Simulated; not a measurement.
**Molecular dynamics, with input and output: C$_{2}$H$_{6}$F$_{3}$NSi (part 1 of 5)**

- system: C$_{2}$H$_{6}$F$_{3}$NSi
- method: RKS PBE0-D4/STO-3G

It belongs to a series of runs on one base structure; here: dynamics from the start. Figures and captions count atoms from 1; the log counts them from 0 in places.

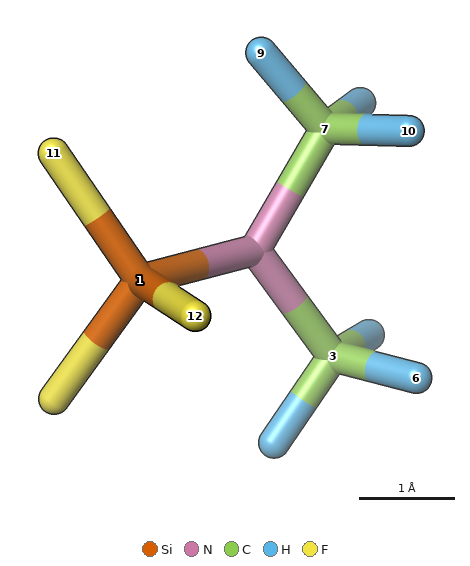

The structure as given in the input (stick view, seen at a tilt; atoms are numbered from 1 in the order of the input). Bond lengths as drawn: C–H 1.10 to 1.11 Å, C–N 1.48 Å, F–Si 1.62 Å and N–Si 1.74 Å.

## Summary

| quantity | value |
| --- | --- |
| outcome | finished |
| mean temperature over the second half | 1552 K |
| trajectory | 250 steps, 62.5 fs |
| ensemble | nvt_langevin |
| temperature in the input | 1500.0 K |
| time step | 0.25 fs |
| potential energy (last step) | −19421.7922 eV |
| mean-field energy (last step) | −19421.5405 eV |
| largest force (length of the vector) (last step) | 6.641 eV/Å |
| hardware | 1 thread of Arm Neoverse V1, 24 GiB of memory available, shared host |
| wall time | 16 min |
| peak memory | 0.13 GiB |

## Notes

So short a trajectory is not equilibrated. The logged temperature at the start can lie below the typed one, since it is counted over all degrees of freedom.

## Input
```yaml
crystal:
  periodic: [false, false, false]
  atoms:
    - { symbol: Si, position_ang: [0.006079, -0.013867, 0.053242] }
    - { symbol: "N", position_ang: [0.105148, -0.283458, 1.765042] }
    - { symbol: C, position_ang: [-1.142947, -0.457519, 2.534227] }
    - { symbol: H, position_ang: [-1.872073, -1.018968, 1.928033] }
    - { symbol: H, position_ang: [-0.947619, -1.036052, 3.454011] }
    - { symbol: H, position_ang: [-1.61486, 0.499058, 2.839561] }
    - { symbol: C, position_ang: [1.161229, 0.405144, 2.533462] }
    - { symbol: H, position_ang: [1.403203, -0.165456, 3.447154] }
    - { symbol: H, position_ang: [2.0744, 0.470942, 1.920331] }
    - { symbol: H, position_ang: [0.884303, 1.432184, 2.848609] }
    - { symbol: F, position_ang: [1.501553, -0.117095, -0.566825] }
    - { symbol: F, position_ang: [-0.597437, 1.430343, -0.379925] }
    - { symbol: F, position_ang: [-0.959382, -1.145255, -0.593821] }
basis:
  gaussian: { orbitals: STO-3G }
hamiltonian:
  xc: pbe0
  dispersion: d4
md:
  timestep: 0.25
  n_steps: 250
  ensemble: nvt_langevin
  temperature: 1500.0
  initial_velocities: maxwell_boltzmann
  seed: 632071
  friction: 0.02
```

Launched with:
```bash
dft run input.yaml --threads 1 --pin off --max-ram 2048MiB --backend cpu --events-out ev --progress --plain --runs-dir out
```

## Log
```
Engine: dft, aarch64-unknown-linux-gnu
Functional definition: PBE0
  parameter a = 0.25
  parameter kappa = 0.804
  parameter beta = 0.06672455060314922
  exchange = (1 - a)*pbe_x(kappa = kappa, mu = beta*pi^2/3) + a*exact_x
  correlation = pbe_c(beta = beta)
675 factors; integrals over basis functions are off by at most 1.2e-5 eV
mean field evaluation 1: about -19420.2231 eV, gradient 3.0e1 eV
mean field evaluation 2: about -19421.7464 eV, gradient 2.4e1 eV
mean field evaluation 4: about -19423.6145 eV, gradient 5.8e-1 eV
mean field evaluation 8: about -19423.5941 eV, gradient 9.9e-3 eV
mean field -19423.59405350 eV, -713.8039156811 hartree, gradient 3.4e-5 eV, S^2 0.000000; 0 other end points of the search recorded, 0 dependent functions left out
the calculation of the forces begins
reference -19423.59407045 eV, -713.8039163040 hartree; 33, 33 occupied and 12, 12 virtual orbitals, 675 factors
md step     0: t =     0.00 fs  T =  1384.6 K  F+E_penalty+E_count = -19423.84608111 eV  E_kin = 2.326680 eV  (21 SCF iters)
these checks for a lower state are left out or cut short: starts, cluster_reference, orbital_swaps, neighbouring_geometries, increment
675 factors; integrals over basis functions are off by at most 1.1e-5 eV
mean field evaluation 16: about -19423.5785 eV, gradient 1.7e-1 eV
mean field -19423.57860240 eV, -713.8033478639 hartree, gradient 1.2e-5 eV, S^2 0.000000; 0 other end points of the search recorded, 0 dependent functions left out
the calculation of the forces begins
reference -19423.57861936 eV, -713.8033484871 hartree; 33, 33 occupied and 12, 12 virtual orbitals, 675 factors
md step     1: t =     0.25 fs  T =  1391.6 K  F+E_penalty+E_count = -19423.83059568 eV  E_kin = 2.338403 eV  (26 SCF iters)
[... from here on the SCF iterations and repeated set-up lines of each step are left out, up to the last step ...]
md step     2: t =     0.50 fs  T =  1328.1 K  F+E_penalty+E_count = -19423.78524983 eV  E_kin = 2.231698 eV  (26 SCF iters)
md step     3: t =     0.75 fs  T =  1218.6 K  F+E_penalty+E_count = -19423.71442988 eV  E_kin = 2.047739 eV  (26 SCF iters)
md step     4: t =     1.00 fs  T =  1215.1 K  F+E_penalty+E_count = -19423.62593506 eV  E_kin = 2.041819 eV  (26 SCF iters)
md step     5: t =     1.25 fs  T =  1169.9 K  F+E_penalty+E_count = -19423.52706683 eV  E_kin = 1.965816 eV  (26 SCF iters)
md step     6: t =     1.50 fs  T =  1095.7 K  F+E_penalty+E_count = -19423.42459552 eV  E_kin = 1.841195 eV  (26 SCF iters)
md step     7: t =     1.75 fs  T =  1076.5 K  F+E_penalty+E_count = -19423.32288448 eV  E_kin = 1.808897 eV  (26 SCF iters)
md step     8: t =     2.00 fs  T =  1015.3 K  F+E_penalty+E_count = -19423.22950817 eV  E_kin = 1.706118 eV  (26 SCF iters)
md step     9: t =     2.25 fs  T =   958.4 K  F+E_penalty+E_count = -19423.15872821 eV  E_kin = 1.610449 eV  (26 SCF iters)
md step    10: t =     2.50 fs  T =   911.5 K  F+E_penalty+E_count = -19423.11510709 eV  E_kin = 1.531629 eV  (26 SCF iters)
md step    11: t =     2.75 fs  T =   931.1 K  F+E_penalty+E_count = -19423.09379424 eV  E_kin = 1.564644 eV  (26 SCF iters)
md step    12: t =     3.00 fs  T =   871.2 K  F+E_penalty+E_count = -19423.09018868 eV  E_kin = 1.463879 eV  (26 SCF iters)
md step    13: t =     3.25 fs  T =   911.1 K  F+E_penalty+E_count = -19423.09674188 eV  E_kin = 1.530979 eV  (26 SCF iters)
md step    14: t =     3.50 fs  T =   925.3 K  F+E_penalty+E_count = -19423.10839461 eV  E_kin = 1.554808 eV  (26 SCF iters)
md step    15: t =     3.75 fs  T =  1005.6 K  F+E_penalty+E_count = -19423.12081178 eV  E_kin = 1.689811 eV  (26 SCF iters)
md step    16: t =     4.00 fs  T =  1046.1 K  F+E_penalty+E_count = -19423.12706009 eV  E_kin = 1.757819 eV  (23 SCF iters)
md step    17: t =     4.25 fs  T =  1029.4 K  F+E_penalty+E_count = -19423.12166537 eV  E_kin = 1.729825 eV  (26 SCF iters)
md step    18: t =     4.50 fs  T =  1060.3 K  F+E_penalty+E_count = -19423.10417916 eV  E_kin = 1.781746 eV  (26 SCF iters)
md step    19: t =     4.75 fs  T =  1044.1 K  F+E_penalty+E_count = -19423.07628854 eV  E_kin = 1.754491 eV  (26 SCF iters)
md step    20: t =     5.00 fs  T =  1075.0 K  F+E_penalty+E_count = -19423.03446272 eV  E_kin = 1.806478 eV  (26 SCF iters)
md step    21: t =     5.25 fs  T =  1090.1 K  F+E_penalty+E_count = -19422.97718047 eV  E_kin = 1.831735 eV  (26 SCF iters)
md step    22: t =     5.50 fs  T =  1040.7 K  F+E_penalty+E_count = -19422.90970915 eV  E_kin = 1.748826 eV  (26 SCF iters)
md step    23: t =     5.75 fs  T =   936.1 K  F+E_penalty+E_count = -19422.83957111 eV  E_kin = 1.572991 eV  (26 SCF iters)
md step    24: t =     6.00 fs  T =   911.7 K  F+E_penalty+E_count = -19422.76921163 eV  E_kin = 1.531991 eV  (26 SCF iters)
md step    25: t =     6.25 fs  T =   868.4 K  F+E_penalty+E_count = -19422.70118822 eV  E_kin = 1.459273 eV  (26 SCF iters)
md step    26: t =     6.50 fs  T =   840.1 K  F+E_penalty+E_count = -19422.64423083 eV  E_kin = 1.411629 eV  (20 SCF iters)
md step    27: t =     6.75 fs  T =   870.6 K  F+E_penalty+E_count = -19422.60256097 eV  E_kin = 1.462862 eV  (20 SCF iters)
md step    28: t =     7.00 fs  T =   864.7 K  F+E_penalty+E_count = -19422.57480555 eV  E_kin = 1.452999 eV  (20 SCF iters)
md step    29: t =     7.25 fs  T =   826.6 K  F+E_penalty+E_count = -19422.56626194 eV  E_kin = 1.389069 eV  (20 SCF iters)
md step    30: t =     7.50 fs  T =   759.4 K  F+E_penalty+E_count = -19422.57687308 eV  E_kin = 1.276130 eV  (20 SCF iters)
md step    31: t =     7.75 fs  T =   804.6 K  F+E_penalty+E_count = -19422.60094340 eV  E_kin = 1.351960 eV  (20 SCF iters)
md step    32: t =     8.00 fs  T =   832.8 K  F+E_penalty+E_count = -19422.64135743 eV  E_kin = 1.399435 eV  (20 SCF iters)
md step    33: t =     8.25 fs  T =   860.6 K  F+E_penalty+E_count = -19422.69768854 eV  E_kin = 1.446139 eV  (26 SCF iters)
md step    34: t =     8.50 fs  T =   952.1 K  F+E_penalty+E_count = -19422.75963147 eV  E_kin = 1.599811 eV  (26 SCF iters)
md step    35: t =     8.75 fs  T =  1004.5 K  F+E_penalty+E_count = -19422.82105149 eV  E_kin = 1.687874 eV  (26 SCF iters)
md step    36: t =     9.00 fs  T =  1047.1 K  F+E_penalty+E_count = -19422.87822680 eV  E_kin = 1.759450 eV  (23 SCF iters)
md step    37: t =     9.25 fs  T =  1115.7 K  F+E_penalty+E_count = -19422.93041914 eV  E_kin = 1.874880 eV  (26 SCF iters)
md step    38: t =     9.50 fs  T =  1222.1 K  F+E_penalty+E_count = -19422.97491429 eV  E_kin = 2.053627 eV  (26 SCF iters)
md step    39: t =     9.75 fs  T =  1200.4 K  F+E_penalty+E_count = -19423.00698929 eV  E_kin = 2.017207 eV  (26 SCF iters)
md step    40: t =    10.00 fs  T =  1152.0 K  F+E_penalty+E_count = -19423.02789280 eV  E_kin = 1.935778 eV  (26 SCF iters)
md step    41: t =    10.25 fs  T =  1180.7 K  F+E_penalty+E_count = -19423.03676522 eV  E_kin = 1.984102 eV  (26 SCF iters)
md step    42: t =    10.50 fs  T =  1163.1 K  F+E_penalty+E_count = -19423.03181280 eV  E_kin = 1.954396 eV  (26 SCF iters)
md step    43: t =    10.75 fs  T =  1119.0 K  F+E_penalty+E_count = -19423.01566349 eV  E_kin = 1.880429 eV  (26 SCF iters)
md step    44: t =    11.00 fs  T =  1116.3 K  F+E_penalty+E_count = -19422.99257882 eV  E_kin = 1.875741 eV  (26 SCF iters)
md step    45: t =    11.25 fs  T =  1123.0 K  F+E_penalty+E_count = -19422.96354502 eV  E_kin = 1.887131 eV  (26 SCF iters)
md step    46: t =    11.50 fs  T =  1109.1 K  F+E_penalty+E_count = -19422.93091000 eV  E_kin = 1.863698 eV  (27 SCF iters)
md step    47: t =    11.75 fs  T =  1186.4 K  F+E_penalty+E_count = -19422.89556634 eV  E_kin = 1.993539 eV  (26 SCF iters)
md step    48: t =    12.00 fs  T =  1248.5 K  F+E_penalty+E_count = -19422.85489203 eV  E_kin = 2.097877 eV  (27 SCF iters)
md step    49: t =    12.25 fs  T =  1296.7 K  F+E_penalty+E_count = -19422.81846999 eV  E_kin = 2.179003 eV  (26 SCF iters)
md step    50: t =    12.50 fs  T =  1323.3 K  F+E_penalty+E_count = -19422.79480249 eV  E_kin = 2.223702 eV  (26 SCF iters)
md step    51: t =    12.75 fs  T =  1236.9 K  F+E_penalty+E_count = -19422.78653913 eV  E_kin = 2.078545 eV  (26 SCF iters)
md step    52: t =    13.00 fs  T =  1247.0 K  F+E_penalty+E_count = -19422.78713916 eV  E_kin = 2.095505 eV  (26 SCF iters)
md step    53: t =    13.25 fs  T =  1273.6 K  F+E_penalty+E_count = -19422.79101612 eV  E_kin = 2.140081 eV  (26 SCF iters)
md step    54: t =    13.50 fs  T =  1245.1 K  F+E_penalty+E_count = -19422.80364535 eV  E_kin = 2.092232 eV  (22 SCF iters)
md step    55: t =    13.75 fs  T =  1269.5 K  F+E_penalty+E_count = -19422.81745200 eV  E_kin = 2.133211 eV  (26 SCF iters)
md step    56: t =    14.00 fs  T =  1325.8 K  F+E_penalty+E_count = -19422.82944409 eV  E_kin = 2.227809 eV  (26 SCF iters)
md step    57: t =    14.25 fs  T =  1387.4 K  F+E_penalty+E_count = -19422.84502759 eV  E_kin = 2.331339 eV  (26 SCF iters)
md step    58: t =    14.50 fs  T =  1341.2 K  F+E_penalty+E_count = -19422.85982111 eV  E_kin = 2.253768 eV  (26 SCF iters)
md step    59: t =    14.75 fs  T =  1293.0 K  F+E_penalty+E_count = -19422.87079068 eV  E_kin = 2.172777 eV  (26 SCF iters)
md step    60: t =    15.00 fs  T =  1314.9 K  F+E_penalty+E_count = -19422.87423920 eV  E_kin = 2.209473 eV  (26 SCF iters)
md step    61: t =    15.25 fs  T =  1303.5 K  F+E_penalty+E_count = -19422.86570776 eV  E_kin = 2.190389 eV  (26 SCF iters)
md step    62: t =    15.50 fs  T =  1297.9 K  F+E_penalty+E_count = -19422.84605465 eV  E_kin = 2.181024 eV  (26 SCF iters)
md step    63: t =    15.75 fs  T =  1285.7 K  F+E_penalty+E_count = -19422.81338068 eV  E_kin = 2.160426 eV  (26 SCF iters)
md step    64: t =    16.00 fs  T =  1299.3 K  F+E_penalty+E_count = -19422.76212575 eV  E_kin = 2.183235 eV  (26 SCF iters)
md step    65: t =    16.25 fs  T =  1299.2 K  F+E_penalty+E_count = -19422.69383187 eV  E_kin = 2.183110 eV  (26 SCF iters)
md step    66: t =    16.50 fs  T =  1297.5 K  F+E_penalty+E_count = -19422.61195632 eV  E_kin = 2.180240 eV  (27 SCF iters)
md step    67: t =    16.75 fs  T =  1223.3 K  F+E_penalty+E_count = -19422.51721501 eV  E_kin = 2.055659 eV  (27 SCF iters)
md step    68: t =    17.00 fs  T =  1080.8 K  F+E_penalty+E_count = -19422.41861023 eV  E_kin = 1.816108 eV  (26 SCF iters)
md step    69: t =    17.25 fs  T =  1055.2 K  F+E_penalty+E_count = -19422.33250547 eV  E_kin = 1.773190 eV  (27 SCF iters)
md step    70: t =    17.50 fs  T =  1043.0 K  F+E_penalty+E_count = -19422.27526066 eV  E_kin = 1.752594 eV  (26 SCF iters)
md step    71: t =    17.75 fs  T =   991.7 K  F+E_penalty+E_count = -19422.25815548 eV  E_kin = 1.666477 eV  (23 SCF iters)
md step    72: t =    18.00 fs  T =  1052.0 K  F+E_penalty+E_count = -19422.27972324 eV  E_kin = 1.767702 eV  (26 SCF iters)
md step    73: t =    18.25 fs  T =  1062.1 K  F+E_penalty+E_count = -19422.33295732 eV  E_kin = 1.784782 eV  (26 SCF iters)
md step    74: t =    18.50 fs  T =  1079.0 K  F+E_penalty+E_count = -19422.39981774 eV  E_kin = 1.813121 eV  (26 SCF iters)
md step    75: t =    18.75 fs  T =  1125.9 K  F+E_penalty+E_count = -19422.46660678 eV  E_kin = 1.891875 eV  (27 SCF iters)
md step    76: t =    19.00 fs  T =  1182.9 K  F+E_penalty+E_count = -19422.52740621 eV  E_kin = 1.987734 eV  (27 SCF iters)
md step    77: t =    19.25 fs  T =  1194.9 K  F+E_penalty+E_count = -19422.57154907 eV  E_kin = 2.007944 eV  (27 SCF iters)
md step    78: t =    19.50 fs  T =  1244.2 K  F+E_penalty+E_count = -19422.59666747 eV  E_kin = 2.090729 eV  (27 SCF iters)
md step    79: t =    19.75 fs  T =  1245.5 K  F+E_penalty+E_count = -19422.60150074 eV  E_kin = 2.092974 eV  (27 SCF iters)
md step    80: t =    20.00 fs  T =  1284.4 K  F+E_penalty+E_count = -19422.58671792 eV  E_kin = 2.158304 eV  (27 SCF iters)
md step    81: t =    20.25 fs  T =  1190.8 K  F+E_penalty+E_count = -19422.55536226 eV  E_kin = 2.001033 eV  (27 SCF iters)
md step    82: t =    20.50 fs  T =  1240.6 K  F+E_penalty+E_count = -19422.51067612 eV  E_kin = 2.084630 eV  (27 SCF iters)
md step    83: t =    20.75 fs  T =  1183.3 K  F+E_penalty+E_count = -19422.45488389 eV  E_kin = 1.988401 eV  (27 SCF iters)
md step    84: t =    21.00 fs  T =  1132.7 K  F+E_penalty+E_count = -19422.39064372 eV  E_kin = 1.903302 eV  (27 SCF iters)
md step    85: t =    21.25 fs  T =  1062.9 K  F+E_penalty+E_count = -19422.32591945 eV  E_kin = 1.786044 eV  (21 SCF iters)
md step    86: t =    21.50 fs  T =  1093.2 K  F+E_penalty+E_count = -19422.26688828 eV  E_kin = 1.836930 eV  (22 SCF iters)
md step    87: t =    21.75 fs  T =  1079.3 K  F+E_penalty+E_count = -19422.20842843 eV  E_kin = 1.813659 eV  (21 SCF iters)
md step    88: t =    22.00 fs  T =  1012.9 K  F+E_penalty+E_count = -19422.15360361 eV  E_kin = 1.702060 eV  (22 SCF iters)
md step    89: t =    22.25 fs  T =   955.1 K  F+E_penalty+E_count = -19422.11244080 eV  E_kin = 1.605012 eV  (21 SCF iters)
md step    90: t =    22.50 fs  T =   930.5 K  F+E_penalty+E_count = -19422.08516894 eV  E_kin = 1.563539 eV  (24 SCF iters)
md step    91: t =    22.75 fs  T =   880.9 K  F+E_penalty+E_count = -19422.07137230 eV  E_kin = 1.480185 eV  (21 SCF iters)
md step    92: t =    23.00 fs  T =   933.0 K  F+E_penalty+E_count = -19422.06473963 eV  E_kin = 1.567783 eV  (20 SCF iters)
md step    93: t =    23.25 fs  T =   978.2 K  F+E_penalty+E_count = -19422.06308914 eV  E_kin = 1.643706 eV  (21 SCF iters)
md step    94: t =    23.50 fs  T =  1052.3 K  F+E_penalty+E_count = -19422.06803917 eV  E_kin = 1.768240 eV  (21 SCF iters)
md step    95: t =    23.75 fs  T =  1005.0 K  F+E_penalty+E_count = -19422.07948399 eV  E_kin = 1.688855 eV  (21 SCF iters)
md step    96: t =    24.00 fs  T =  1067.0 K  F+E_penalty+E_count = -19422.10020142 eV  E_kin = 1.792977 eV  (26 SCF iters)
md step    97: t =    24.25 fs  T =  1108.8 K  F+E_penalty+E_count = -19422.12424721 eV  E_kin = 1.863185 eV  (27 SCF iters)
md step    98: t =    24.50 fs  T =  1124.0 K  F+E_penalty+E_count = -19422.15071011 eV  E_kin = 1.888789 eV  (27 SCF iters)
md step    99: t =    24.75 fs  T =  1125.3 K  F+E_penalty+E_count = -19422.17517146 eV  E_kin = 1.890963 eV  (27 SCF iters)
md step   100: t =    25.00 fs  T =  1170.5 K  F+E_penalty+E_count = -19422.18541774 eV  E_kin = 1.966821 eV  (27 SCF iters)
md step   101: t =    25.25 fs  T =  1249.7 K  F+E_penalty+E_count = -19422.18194299 eV  E_kin = 2.100021 eV  (27 SCF iters)
md step   102: t =    25.50 fs  T =  1170.2 K  F+E_penalty+E_count = -19422.16600081 eV  E_kin = 1.966435 eV  (26 SCF iters)
md step   103: t =    25.75 fs  T =  1156.6 K  F+E_penalty+E_count = -19422.13905427 eV  E_kin = 1.943512 eV  (26 SCF iters)
md step   104: t =    26.00 fs  T =  1220.5 K  F+E_penalty+E_count = -19422.10955775 eV  E_kin = 2.050868 eV  (26 SCF iters)
md step   105: t =    26.25 fs  T =  1166.1 K  F+E_penalty+E_count = -19422.08259518 eV  E_kin = 1.959458 eV  (27 SCF iters)
md step   106: t =    26.50 fs  T =  1227.8 K  F+E_penalty+E_count = -19422.05877819 eV  E_kin = 2.063195 eV  (26 SCF iters)
md step   107: t =    26.75 fs  T =  1191.4 K  F+E_penalty+E_count = -19422.04496991 eV  E_kin = 2.001946 eV  (26 SCF iters)
md step   108: t =    27.00 fs  T =  1315.8 K  F+E_penalty+E_count = -19422.04893335 eV  E_kin = 2.211009 eV  (26 SCF iters)
md step   109: t =    27.25 fs  T =  1305.1 K  F+E_penalty+E_count = -19422.06790170 eV  E_kin = 2.193014 eV  (27 SCF iters)
md step   110: t =    27.50 fs  T =  1326.9 K  F+E_penalty+E_count = -19422.10146611 eV  E_kin = 2.229675 eV  (24 SCF iters)
md step   111: t =    27.75 fs  T =  1343.1 K  F+E_penalty+E_count = -19422.14306930 eV  E_kin = 2.256896 eV  (27 SCF iters)
md step   112: t =    28.00 fs  T =  1413.3 K  F+E_penalty+E_count = -19422.18712322 eV  E_kin = 2.374931 eV  (26 SCF iters)
md step   113: t =    28.25 fs  T =  1393.4 K  F+E_penalty+E_count = -19422.22786966 eV  E_kin = 2.341414 eV  (26 SCF iters)
md step   114: t =    28.50 fs  T =  1344.6 K  F+E_penalty+E_count = -19422.26637248 eV  E_kin = 2.259450 eV  (26 SCF iters)
md step   115: t =    28.75 fs  T =  1371.4 K  F+E_penalty+E_count = -19422.30246190 eV  E_kin = 2.304391 eV  (27 SCF iters)
md step   116: t =    29.00 fs  T =  1333.1 K  F+E_penalty+E_count = -19422.33587500 eV  E_kin = 2.240065 eV  (26 SCF iters)
md step   117: t =    29.25 fs  T =  1347.4 K  F+E_penalty+E_count = -19422.36444347 eV  E_kin = 2.264133 eV  (26 SCF iters)
md step   118: t =    29.50 fs  T =  1312.4 K  F+E_penalty+E_count = -19422.38331811 eV  E_kin = 2.205320 eV  (27 SCF iters)
md step   119: t =    29.75 fs  T =  1278.6 K  F+E_penalty+E_count = -19422.39072715 eV  E_kin = 2.148559 eV  (26 SCF iters)
md step   120: t =    30.00 fs  T =  1208.3 K  F+E_penalty+E_count = -19422.38734116 eV  E_kin = 2.030486 eV  (26 SCF iters)
md step   121: t =    30.25 fs  T =  1267.9 K  F+E_penalty+E_count = -19422.37236534 eV  E_kin = 2.130581 eV  (26 SCF iters)
md step   122: t =    30.50 fs  T =  1250.6 K  F+E_penalty+E_count = -19422.34304817 eV  E_kin = 2.101416 eV  (27 SCF iters)
md step   123: t =    30.75 fs  T =  1198.4 K  F+E_penalty+E_count = -19422.30276420 eV  E_kin = 2.013751 eV  (26 SCF iters)
md step   124: t =    31.00 fs  T =  1213.2 K  F+E_penalty+E_count = -19422.25483564 eV  E_kin = 2.038615 eV  (26 SCF iters)
md step   125: t =    31.25 fs  T =  1226.6 K  F+E_penalty+E_count = -19422.19751836 eV  E_kin = 2.061148 eV  (26 SCF iters)
md step   126: t =    31.50 fs  T =  1227.8 K  F+E_penalty+E_count = -19422.13299771 eV  E_kin = 2.063131 eV  (26 SCF iters)
md step   127: t =    31.75 fs  T =  1111.8 K  F+E_penalty+E_count = -19422.07137401 eV  E_kin = 1.868290 eV  (26 SCF iters)
md step   128: t =    32.00 fs  T =  1075.2 K  F+E_penalty+E_count = -19422.01481050 eV  E_kin = 1.806790 eV  (26 SCF iters)
md step   129: t =    32.25 fs  T =  1038.3 K  F+E_penalty+E_count = -19421.96708764 eV  E_kin = 1.744714 eV  (24 SCF iters)
md step   130: t =    32.50 fs  T =  1010.4 K  F+E_penalty+E_count = -19421.93759454 eV  E_kin = 1.697790 eV  (26 SCF iters)
md step   131: t =    32.75 fs  T =   979.6 K  F+E_penalty+E_count = -19421.92745884 eV  E_kin = 1.646075 eV  (26 SCF iters)
md step   132: t =    33.00 fs  T =  1017.7 K  F+E_penalty+E_count = -19421.93591101 eV  E_kin = 1.710197 eV  (26 SCF iters)
```
